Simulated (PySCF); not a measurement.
**Run report: CH$_{3}$NOSi, excited-state calculation**

CH$_{3}$NOSi, SMILES O=C=N[SiH3], computed with TDDFT (PBE0)/def2-TZVP, RKS (PySCF 2.14.0).

The geometry comes from this level: PBE0-D4/def2-TZVP.

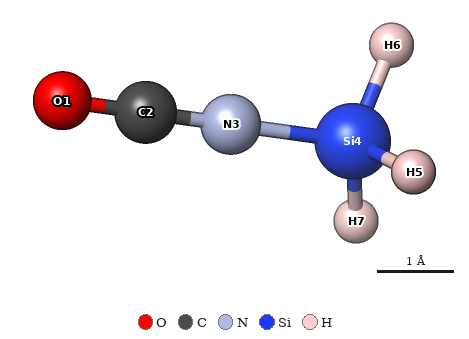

*The structure as given in the input (ball-and-stick view, seen at a tilt; atoms are numbered from 1 in the order of the input).*

**Input (calc.py)**
```python
from pyscf import gto, dft, tdscf

mol = gto.Mole()
mol.atom = 'start.xyz'
mol.max_memory = 1860
mol.charge = 0
mol.basis = 'def2-tzvp'
mol.verbose = 3
mol.build()

calc0 = dft.RKS(mol)
calc0.xc = 'pbe0'
calc0.grids.level = 1
calc0.conv_tol = 1e-10
calc0.kernel()
if not calc0.converged:
    calc0 = calc0.newton().run(calc0.mo_coeff, calc0.mo_occ)

etot = calc0.e_tot
print(f'total energy: {etot:.8f} hartree')

td = tdscf.TDDFT(calc0)
td.nstates = 3
td.kernel()
td.analyze()
roots = td.e * 27.211386
osc = td.oscillator_strength()
print('state   eV      nm      f')
for i, (w, f) in enumerate(zip(roots, osc), 1):
    print('%3d %9.4f %8.1f %9.5f' % (i, w, 1239.842 / w, f))
```

**File start.xyz**
```
7
CH3NOSi
O      1.158900    -2.416100     1.429200
C      0.716600    -1.490800     0.876400
N      0.264700    -0.545500     0.311400
Si    -0.383100     0.810100    -0.495400
H      0.728400     1.598400    -1.077200
H     -1.134700     1.634700     0.479400
H     -1.289500     0.341100    -1.569500
```

Hardware: 1 thread of Intel Xeon @ 2.50GHz (Skylake/Cascade Lake), 64 GiB of memory available, shared host.

Launch command:
```bash
OMP_NUM_THREADS=1 python calc.py
```

**The program's output**
```
converged SCF energy = -459.17808407183
total energy: -459.17808407 hartree
Excitation energies (eV)
[7.32105383 7.42268415 7.4227447 ]

** Singlet excitation energies and oscillator strengths **
state   eV      nm      f
  1    7.3211    169.4   0.00000
  2    7.4227    167.0   0.00012
  3    7.4227    167.0   0.00012
```

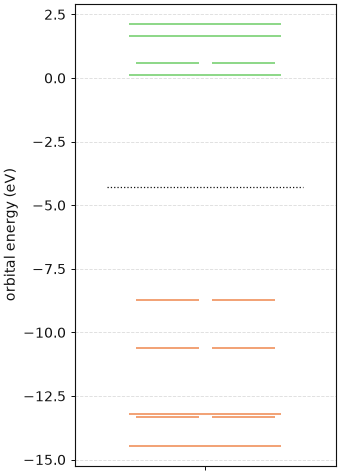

*Orbital energies near the frontier; the dotted line parts filled from empty levels, and levels within 0.02 eV of each other stand side by side.*

Highest filled −8.71 eV, lowest empty 0.11 eV, 8.82 eV apart.

**Summary**

| quantity | value |
| --- | --- |
| outcome | converged |
| total energy | −459.178084 hartree |
| basis functions | 148 |
| HOMO | −8.71 eV |
| LUMO | 0.11 eV |
| dipole moment | 2.09 D |
| lowest excitation | 7.32 eV |
| wall time | 3 min |
| peak memory | 0.87 GiB |
